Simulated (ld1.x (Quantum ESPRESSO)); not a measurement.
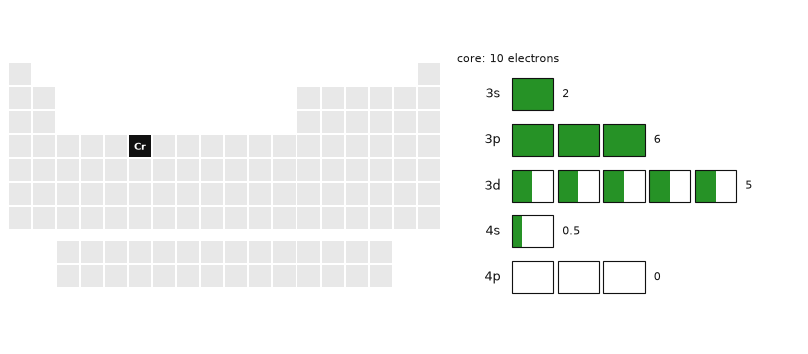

Left, the place of chromium in the periodic table; right, the valence shells of the reference configuration: a box for each of the 2l + 1 orbitals, shaded by the share of the shell that is filled, with the electron count at the right.

Run report: Cr, pseudopotential generation (part 1 of 2)

System: chromium (Cr, Z = 24), core [Ne], reference valence 3s2 3p6 3d5 4s0.5 4p0 (an ion of charge +0.5), valence charge 14.
Method: RRKJ potential, LDA (PZ), scalar-relativistic, made with ld1.x (Quantum ESPRESSO) 7.5.

Input file:
```
 &input
   title='Cr', zed=24., rel=1, dft='PZ', iswitch=3,
   config='[Ar] 3d5 4s0.5 4p0',
   nld=3, rlderiv=2.00, eminld=-8.0, emaxld=5.0, deld=0.04
 /
 &inputp
   pseudotype=2, tm=.false., rho0=0.02, lloc=0,
   nlcc=.true., new_core_ps=.true.,
   file_pseudopw='Cr.UPF', file_wfcaegen='ae.wfc', file_wfcncgen='nc.wfc', file_beta='beta', file_chi='chi'
 /
3
3P  2  1   6.00   0.00  0.95  0.95  0.0
3D  3  2   5.00   0.00  1.85  1.85  0.0
3S  1  0   2.00   0.00  1.35  1.35  0.0
 &test
   configts(1)='3s2 3p6 3d5 4s0.5 4p0'
 /
```

Input of the test run:
```
 &input
   title='Cr', zed=24., rel=1, dft='PZ', iswitch=2,
   config='[Ar] 3d5 4s0.5 4p0'
 /
 &test
   file_pseudo='Cr.UPF', nconf=10,
   configts(1)='3s2 3p6 3d5 4s0.5 4p0',
   configts(2)='3s2 3p6 3d5 4s1 4p0',
   configts(3)='3s2 3p6 3d5 4s0 4p0',
   configts(4)='3s2 3p6 3d4 4s0 4p0',
   configts(5)='3s2 3p6 3d4 4s2 4p0',
   configts(6)='3s2 3p6 3d5.5 4s0.5 4p0',
   configts(7)='3s2 3p5 3d5 4s1 4p0',
   configts(8)='3s2 3p6 3d4 4s1 4p0',
   configts(9)='3s2 3p6 3d5 4s0.5 4p0', lsdts(9)=1,
   configts(10)='3s2 3p6 3d5 4s1 4p0', lsdts(10)=1
 /
```

Run as:
```bash
ld1.x < Cr.in > Cr.out
```

Output:
```
     Program LD1 v.7.5
     --------------------------- All-electron run ----------------------------

     Cr
     scalar relativistic calculation

     atomic number is 24.00
     dft =PZ   lsd =0 sic =0 latt =0  beta=0.20 tr2=1.0E-14
     Exchange-correlation= PZ
                           (   1   1   0   0   0   0   0)
     mesh =1183 r(mesh) =  99.18097 a.u. xmin = -7.00 dx = 0.01250
     1 Ry =  13.60569312 eV, c = 137.03599908

     n l     nl                  e(Ry)          e(Ha)          e(eV)
     1 0     1S 1( 2.00)      -431.4443      -215.7221     -5870.0984
     2 0     2S 1( 2.00)       -49.1505       -24.5752      -668.7266
     2 1     2P 1( 6.00)       -41.4216       -20.7108      -563.5692
     3 0     3S 1( 2.00)        -5.6528        -2.8264       -76.9103
     3 1     3P 1( 6.00)        -3.5806        -1.7903       -48.7166
     3 2     3D 1( 5.00)        -0.4761        -0.2380        -6.4771
     4 0     4S 1( 0.50)        -0.5229        -0.2614        -7.1143
     4 1     4P 1( 0.00)        -0.2572        -0.1286        -3.4997

     final scf error:  1.0E-15 reached in  28 iterations

     Etot =   -2096.747878 Ry,   -1048.373939 Ha,  -28527.708181 eV

     Ekin =    2116.908839 Ry,    1058.454420 Ha,   28802.012033 eV
     Encl =   -5002.405978 Ry,   -2501.202989 Ha,  -68061.200618 eV
     Eh   =     881.653445 Ry,     440.826723 Ha,   11995.506214 eV
     Exc  =     -92.904183 Ry,     -46.452092 Ha,   -1264.025810 eV

     normalization and overlap integrals

     s(1S/1S) =  1.000000  <r> =   0.0637  <r2> =    0.0055  r(max) =   0.0417
     s(2S/2S) =  1.000000  <r> =   0.2939  <r2> =    0.1021  r(max) =   0.2428
     s(2P/2P) =  1.000000  <r> =   0.2602  <r2> =    0.0834  r(max) =   0.1988
     s(3S/3S) =  1.000000  <r> =   0.9043  <r2> =    0.9461  r(max) =   0.7764
     s(3P/3P) =  1.000000  <r> =   0.9682  <r2> =    1.1100  r(max) =   0.7961
     s(3D/3D) =  1.000000  <r> =   1.4603  <r2> =    2.9721  r(max) =   0.8369
     s(4S/4S) =  1.000000  <r> =   3.1929  <r2> =   11.7435  r(max) =   2.6431
     s(4P/4P) =  1.000000  <r> =   4.2614  <r2> =   21.1503  r(max) =   3.4797

     ------------------------ End of All-electron run ------------------------

     --------------------- Generating NC pseudopotential ---------------------

      Generating local pot.: lloc=0, matching radius rcloc =   1.3500

      Computing core charge for nlcc:

       r > 0.45 : true rho core
      Core charge pseudized with two Bessel functions
      Integrated core pseudo-charge :   7.21

      Wfc   3P  rcut= 0.948  Estimated cut-off energy=      195.73 Ry
      This function has    0 nodes for 0 < r <    0.948

      Wfc   3D  rcut= 1.863  Estimated cut-off energy=       67.39 Ry
      This function has    0 nodes for 0 < r <    1.863

     ------------------- End of pseudopotential generation -------------------

     --------------------------- All-electron run ----------------------------

     Cr
     scalar relativistic calculation

     atomic number is 24.00
     dft =PZ   lsd =0 sic =0 latt =0  beta=0.20 tr2=1.0E-14
     Exchange-correlation= PZ
                           (   1   1   0   0   0   0   0)
     mesh =1183 r(mesh) =  99.18097 a.u. xmin = -7.00 dx = 0.01250
     1 Ry =  13.60569312 eV, c = 137.03599908

     n l     nl                  e(Ry)          e(Ha)          e(eV)
     1 0     1S 1( 2.00)      -431.4443      -215.7221     -5870.0984
     2 0     2S 1( 2.00)       -49.1505       -24.5752      -668.7266
     2 1     2P 1( 6.00)       -41.4216       -20.7108      -563.5692
     3 0     3S 1( 2.00)        -5.6528        -2.8264       -76.9103
     3 1     3P 1( 6.00)        -3.5806        -1.7903       -48.7166
     3 2     3D 1( 5.00)        -0.4761        -0.2380        -6.4771
     4 0     4S 1( 0.50)        -0.5229        -0.2614        -7.1143
     4 1     4P 1( 0.00)        -0.2572        -0.1286        -3.4997

     final scf error:  1.0E-15 reached in  28 iterations

     Etot =   -2096.747878 Ry,   -1048.373939 Ha,  -28527.708181 eV

     Ekin =    2116.908839 Ry,    1058.454420 Ha,   28802.012033 eV
     Encl =   -5002.405978 Ry,   -2501.202989 Ha,  -68061.200618 eV
     Eh   =     881.653445 Ry,     440.826723 Ha,   11995.506214 eV
     Exc  =     -92.904183 Ry,     -46.452092 Ha,   -1264.025810 eV

     normalization and overlap integrals

     s(1S/1S) =  1.000000  <r> =   0.0637  <r2> =    0.0055  r(max) =   0.0417
     s(2S/2S) =  1.000000  <r> =   0.2939  <r2> =    0.1021  r(max) =   0.2428
     s(2P/2P) =  1.000000  <r> =   0.2602  <r2> =    0.0834  r(max) =   0.1988
     s(3S/3S) =  1.000000  <r> =   0.9043  <r2> =    0.9461  r(max) =   0.7764
     s(3P/3P) =  1.000000  <r> =   0.9682  <r2> =    1.1100  r(max) =   0.7961
     s(3D/3D) =  1.000000  <r> =   1.4603  <r2> =    2.9721  r(max) =   0.8369
     s(4S/4S) =  1.000000  <r> =   3.1929  <r2> =   11.7435  r(max) =   2.6431
     s(4P/4P) =  1.000000  <r> =   4.2614  <r2> =   21.1503  r(max) =   3.4797

     ------------------------ End of All-electron run ------------------------

     Computing logarithmic derivative in   1.99514
     Computing logarithmic derivative in   1.99514
     Computing the partial wave expansion
       no projector for channel:   0
     R is outside the sphere for l=    1 j= 0.00
     R is outside the sphere for l=    2 j= 0.00

     ---------------------- Testing the pseudopotential ----------------------

     Cr
     scalar relativistic calculation

     atomic number is 24.00   valence charge is 14.00
     dft =PZ   lsd =0 sic =0 latt =0  beta=0.20 tr2=1.0E-14
     mesh =1183 r(mesh) =  99.18097 xmin = -7.00 dx = 0.01250

     n l     nl             e AE (Ry)        e PS (Ry)    De AE-PS (Ry)
     1 0     3S   1( 2.00)       -5.65280       -5.65281        0.00000
     2 1     3P   1( 6.00)       -3.58061       -3.58061        0.00001
     3 2     3D   1( 5.00)       -0.47606       -0.47606        0.00000
     2 0     4S   1( 0.50)       -0.52289       -0.55678        0.03389  !
     3 1     4P   1( 0.00)       -0.25722       -0.26178        0.00456

     eps = 9.2E-15  iter = 19

     Etot =   -2096.747878 Ry,   -1048.373939 Ha,  -28527.708181 eV
     Etotps =  -198.797887 Ry,     -99.398943 Ha,   -2704.783039 eV

     Ekin =      74.707691 Ry,      37.353846 Ha,    1016.449919 eV
     Encl =    -344.536211 Ry,    -172.268106 Ha,   -4687.653959 eV
     Ehrt =     139.897844 Ry,      69.948922 Ha,    1903.407132 eV
     Ecxc =     -49.761618 Ry,     -24.880809 Ha,    -677.041303 eV
     (Ecc =     -28.706232 Ry,     -14.353116 Ha,    -390.568187 eV)
     Epseu=     -19.105592 Ry,      -9.552796 Ha,    -259.944828 eV

     ---------------------- End of pseudopotential test ----------------------
```

Output of the test run (extracts):
```
     ---------------------- Testing the pseudopotential ----------------------

     Cr
     scalar relativistic calculation

     atomic number is 24.00   valence charge is 14.00
     dft =PZ   lsd =0 sic =0 latt =0  beta=0.20 tr2=1.0E-14
     mesh =1183 r(mesh) =  99.18097 xmin = -7.00 dx = 0.01250

     n l     nl             e AE (Ry)        e PS (Ry)    De AE-PS (Ry)
     1 0     3S   1( 2.00)       -5.65280       -5.65281        0.00000
     2 1     3P   1( 6.00)       -3.58061       -3.58061        0.00001
     3 2     3D   1( 5.00)       -0.47606       -0.47606        0.00000
     2 0     4S   1( 0.50)       -0.52289       -0.55678        0.03389  !
     3 1     4P   1( 0.00)       -0.25722       -0.26178        0.00456

     eps = 6.8E-15  iter = 19

     Etot =   -2096.747878 Ry,   -1048.373939 Ha,  -28527.708181 eV
     Etotps =  -198.797883 Ry,     -99.398942 Ha,   -2704.782993 eV

     Ekin =      74.707694 Ry,      37.353847 Ha,    1016.449964 eV
     Encl =    -344.536211 Ry,    -172.268105 Ha,   -4687.653950 eV
     Ehrt =     139.897843 Ry,      69.948922 Ha,    1903.407124 eV
     Ecxc =     -49.761618 Ry,     -24.880809 Ha,    -677.041303 eV
     (Ecc =     -28.706232 Ry,     -14.353116 Ha,    -390.568187 eV)
     Epseu=     -19.105592 Ry,      -9.552796 Ha,    -259.944828 eV

     ---------------------- End of pseudopotential test ----------------------

     ---------------------- Testing the pseudopotential ----------------------

     Cr
     scalar relativistic calculation

     atomic number is 24.00   valence charge is 14.00
     dft =PZ   lsd =0 sic =0 latt =0  beta=0.20 tr2=1.0E-14
     mesh =1183 r(mesh) =  99.18097 xmin = -7.00 dx = 0.01250

     n l     nl             e AE (Ry)        e PS (Ry)    De AE-PS (Ry)
     1 0     3S   1( 2.00)       -5.40654       -5.39157       -0.01497  !
     2 1     3P   1( 6.00)       -3.33304       -3.31933       -0.01372  !
     3 2     3D   1( 5.00)       -0.23010       -0.21743       -0.01267  !
     2 0     4S   1( 1.00)       -0.30859       -0.32767        0.01908  !
     3 1     4P   1( 0.00)       -0.07955       -0.07330       -0.00624  !

     eps = 9.3E-15  iter = 17

     Etot =   -2096.955018 Ry,   -1048.477509 Ha,  -28530.526465 eV
     Etotps =  -199.018103 Ry,     -99.509051 Ha,   -2707.779233 eV
     dEtot_ae =      -0.207140 Ry
     dEtot_ps =      -0.220220 Ry,   Delta E=       0.013080 Ry

     Ekin =      74.382294 Ry,      37.191147 Ha,    1012.022662 eV
     Encl =    -348.020457 Ry,    -174.010228 Ha,   -4735.059535 eV
     Ehrt =     143.478632 Ry,      71.739316 Ha,    1952.126231 eV
     Ecxc =     -49.919454 Ry,     -24.959727 Ha,    -679.188776 eV
     (Ecc =     -28.706232 Ry,     -14.353116 Ha,    -390.568187 eV)
     Epseu=     -18.939117 Ry,      -9.469559 Ha,    -257.679816 eV

     ---------------------- End of pseudopotential test ----------------------

     ---------------------- Testing the pseudopotential ----------------------

     Cr
     scalar relativistic calculation

     atomic number is 24.00   valence charge is 14.00
     dft =PZ   lsd =0 sic =0 latt =0  beta=0.20 tr2=1.0E-14
     mesh =1183 r(mesh) =  99.18097 xmin = -7.00 dx = 0.01250

     n l     nl             e AE (Ry)        e PS (Ry)    De AE-PS (Ry)
     1 0     3S   1( 2.00)       -5.92655       -5.94696        0.02041  !
     2 1     3P   1( 6.00)       -3.85563       -3.87430        0.01867  !
     3 2     3D   1( 5.00)       -0.74693       -0.76398        0.01705  !
     2 0     4S   1( 0.00)       -0.74880       -0.80426        0.05546  !
     3 1     4P   1( 0.00)       -0.44851       -0.47313        0.02462  !

     eps = 5.6E-15  iter = 15

     Etot =   -2096.430209 Ry,   -1048.215105 Ha,  -28523.386080 eV
     Etotps =  -198.458262 Ry,     -99.229131 Ha,   -2700.162212 eV
     dEtot_ae =       0.317669 Ry
     dEtot_ps =       0.339621 Ry,   Delta E=      -0.021953 Ry

     Ekin =      75.026265 Ry,      37.513132 Ha,    1020.784333 eV
     Encl =    -340.611230 Ry,    -170.305615 Ha,   -4634.251875 eV
     Ehrt =     136.020117 Ry,      68.010059 Ha,    1850.647971 eV
     Ecxc =     -49.585766 Ry,     -24.792883 Ha,    -674.648722 eV
     (Ecc =     -28.706232 Ry,     -14.353116 Ha,    -390.568187 eV)
     Epseu=     -19.307647 Ry,      -9.653823 Ha,    -262.693920 eV

     ---------------------- End of pseudopotential test ----------------------

     ---------------------- Testing the pseudopotential ----------------------

     Cr
     scalar relativistic calculation

     atomic number is 24.00   valence charge is 14.00
     dft =PZ   lsd =0 sic =0 latt =0  beta=0.20 tr2=1.0E-14
     mesh =1183 r(mesh) =  99.18097 xmin = -7.00 dx = 0.01250

     n l     nl             e AE (Ry)        e PS (Ry)    De AE-PS (Ry)
     1 0     3S   1( 2.00)       -6.96656       -6.99289        0.02633  !
     2 1     3P   1( 6.00)       -4.88315       -4.90916        0.02601  !
     3 2     3D   1( 4.00)       -1.70088       -1.72040        0.01952  !
     2 0     4S   1( 0.00)       -1.37919       -1.48022        0.10102  !
     3 1     4P   1( 0.00)       -0.98866       -1.04691        0.05825  !

     eps = 8.9E-15  iter = 10

     Etot =   -2095.229013 Ry,   -1047.614506 Ha,  -28507.042973 eV
     Etotps =  -197.236830 Ry,     -98.618415 Ha,   -2683.543777 eV
     dEtot_ae =       1.518865 Ry
     dEtot_ps =       1.561054 Ry,   Delta E=      -0.042189 Ry

     Ekin =      72.620263 Ry,      36.310132 Ha,     988.049017 eV
     Encl =    -325.320372 Ry,    -162.660186 Ha,   -4426.209152 eV
     Ehrt =     123.175952 Ry,      61.587976 Ha,    1675.894202 eV
     Ecxc =     -48.703726 Ry,     -24.351863 Ha,    -662.647953 eV
     (Ecc =     -28.706232 Ry,     -14.353116 Ha,    -390.568187 eV)
     Epseu=     -19.008946 Ry,      -9.504473 Ha,    -258.629891 eV

     ---------------------- End of pseudopotential test ----------------------

     ---------------------- Testing the pseudopotential ----------------------

     Cr
     scalar relativistic calculation

     atomic number is 24.00   valence charge is 14.00
     dft =PZ   lsd =0 sic =0 latt =0  beta=0.20 tr2=1.0E-14
     mesh =1183 r(mesh) =  99.18097 xmin = -7.00 dx = 0.01250

     n l     nl             e AE (Ry)        e PS (Ry)    De AE-PS (Ry)
     1 0     3S   1( 2.00)       -5.69771       -5.64523       -0.05248  !
     2 1     3P   1( 6.00)       -3.61405       -3.56785       -0.04621  !
     3 2     3D   1( 4.00)       -0.45724       -0.41360       -0.04364  !
     2 0     4S   1( 2.00)       -0.37333       -0.38883        0.01551  !
     3 1     4P   1( 0.00)       -0.11076       -0.09807       -0.01269  !

     eps = 8.4E-15  iter = 17

     Etot =   -2096.959256 Ry,   -1048.479628 Ha,  -28530.584135 eV
     Etotps =  -199.065781 Ry,     -99.532891 Ha,   -2708.427930 eV
     dEtot_ae =      -0.211379 Ry
     dEtot_ps =      -0.267898 Ry,   Delta E=       0.056519 Ry

     Ekin =      72.190408 Ry,      36.095204 Ha,     982.200544 eV
     Encl =    -343.663570 Ry,    -171.831785 Ha,   -4675.781069 eV
     Ehrt =     140.380373 Ry,      70.190187 Ha,    1909.972281 eV
     Ecxc =     -49.627310 Ry,     -24.813655 Ha,    -675.213946 eV
     (Ecc =     -28.706232 Ry,     -14.353116 Ha,    -390.568187 eV)
     Epseu=     -18.345684 Ry,      -9.172842 Ha,    -249.605740 eV

     ---------------------- End of pseudopotential test ----------------------

     ---------------------- Testing the pseudopotential ----------------------

     Cr
     scalar relativistic calculation

     atomic number is 24.00   valence charge is 14.00
     dft =PZ   lsd =0 sic =0 latt =0  beta=0.20 tr2=1.0E-14
     mesh =1183 r(mesh) =  99.18097 xmin = -7.00 dx = 0.01250

     n l     nl             e AE (Ry)        e PS (Ry)    De AE-PS (Ry)
     1 0     3S   1( 2.00)       -5.30836       -5.30377       -0.00459
     2 1     3P   1( 6.00)       -3.23824       -3.23317       -0.00506  !
     3 2     3D   1( 5.50)       -0.15752       -0.15268       -0.00484
     2 0     4S   1( 0.50)       -0.28707       -0.30799        0.02092  !
     3 1     4P   1( 0.00)       -0.07073       -0.06720       -0.00353

     eps = 1.8E-15  iter = 14

     Etot =   -2096.902287 Ry,   -1048.451143 Ha,  -28529.809022 eV
     Etotps =  -198.951103 Ry,     -99.475551 Ha,   -2706.867651 eV
     dEtot_ae =      -0.154409 Ry
     dEtot_ps =      -0.153220 Ry,   Delta E=      -0.001189 Ry

     Ekin =      75.160014 Ry,      37.580007 Ha,    1022.604083 eV
     Encl =    -349.528765 Ry,    -174.764383 Ha,   -4755.581119 eV
     Ehrt =     144.572143 Ry,      72.286071 Ha,    1967.004208 eV
     Ecxc =     -50.021698 Ry,     -25.010849 Ha,    -680.579878 eV
     (Ecc =     -28.706232 Ry,     -14.353116 Ha,    -390.568187 eV)
     Epseu=     -19.132796 Ry,      -9.566398 Ha,    -260.314944 eV

     ---------------------- End of pseudopotential test ----------------------

     ---------------------- Testing the pseudopotential ----------------------

     Cr
     scalar relativistic calculation

     atomic number is 24.00   valence charge is 14.00
     dft =PZ   lsd =0 sic =0 latt =0  beta=0.20 tr2=1.0E-14
     mesh =1183 r(mesh) =  99.18097 xmin = -7.00 dx = 0.01250

     n l     nl             e AE (Ry)        e PS (Ry)    De AE-PS (Ry)
     1 0     3S   1( 2.00)       -6.37931       -6.40454        0.02523  !
     2 1     3P   1( 5.00)       -4.29264       -4.30800        0.01536  !
     3 2     3D   1( 5.00)       -1.10394       -1.09165       -0.01229  !
     2 0     4S   1( 1.00)       -0.87030       -0.92067        0.05036  !
     3 1     4P   1( 0.00)       -0.53671       -0.54414        0.00743  !

     eps = 9.0E-16  iter = 26

     Etot =   -2093.172110 Ry,   -1046.586055 Ha,  -28479.057385 eV
     Etotps =  -195.233695 Ry,     -97.616848 Ha,   -2656.289743 eV
     dEtot_ae =       3.575768 Ry
     dEtot_ps =       3.564188 Ry,   Delta E=       0.011579 Ry

     Ekin =      75.556014 Ry,      37.778007 Ha,    1027.991934 eV
     Encl =    -333.288931 Ry,    -166.644466 Ha,   -4534.626919 eV
     Ehrt =     130.820051 Ry,      65.410026 Ha,    1779.897472 eV
     Ecxc =     -48.956977 Ry,     -24.478489 Ha,    -666.093607 eV
     (Ecc =     -28.706232 Ry,     -14.353116 Ha,    -390.568187 eV)
     Epseu=     -19.363852 Ry,      -9.681926 Ha,    -263.458623 eV

     ---------------------- End of pseudopotential test ----------------------

     ---------------------- Testing the pseudopotential ----------------------

     Cr
     scalar relativistic calculation

     atomic number is 24.00   valence charge is 14.00
     dft =PZ   lsd =0 sic =0 latt =0  beta=0.20 tr2=1.0E-14
     mesh =1183 r(mesh) =  99.18097 xmin = -7.00 dx = 0.01250

     n l     nl             e AE (Ry)        e PS (Ry)    De AE-PS (Ry)
     1 0     3S   1( 2.00)       -6.28527       -6.26422       -0.02105  !
     2 1     3P   1( 6.00)       -4.20211       -4.18495       -0.01716  !
     3 2     3D   1( 4.00)       -1.03630       -1.01822       -0.01808  !
     2 0     4S   1( 1.00)       -0.85878       -0.90443        0.04565  !
     3 1     4P   1( 0.00)       -0.53074       -0.53787        0.00713  !

     eps = 8.7E-15  iter = 14

     Etot =   -2096.348518 Ry,   -1048.174259 Ha,  -28522.274608 eV
     Etotps =  -198.425409 Ry,     -99.212704 Ha,   -2699.715221 eV
     dEtot_ae =       0.399360 Ry
     dEtot_ps =       0.372474 Ry,   Delta E=       0.026886 Ry

     Ekin =      72.453644 Ry,      36.226822 Ha,     985.782041 eV
     Encl =    -335.229604 Ry,    -167.614802 Ha,   -4561.031121 eV
     Ehrt =     132.162422 Ry,      66.081211 Ha,    1798.161357 eV
     Ecxc =     -49.195857 Ry,     -24.597929 Ha,    -669.343738 eV
     (Ecc =     -28.706232 Ry,     -14.353116 Ha,    -390.568187 eV)
     Epseu=     -18.616013 Ry,      -9.308006 Ha,    -253.283760 eV

     ---------------------- End of pseudopotential test ----------------------
```

(Continued in part 2.) Outcome of the run: generated; the pseudo-atom misses its reference levels by up to 0.46 eV (4s, which has no pseudo-wave of its own).

Time and hardware: the run behind this took 2.3 s (wall time) on one thread (processor not recorded).
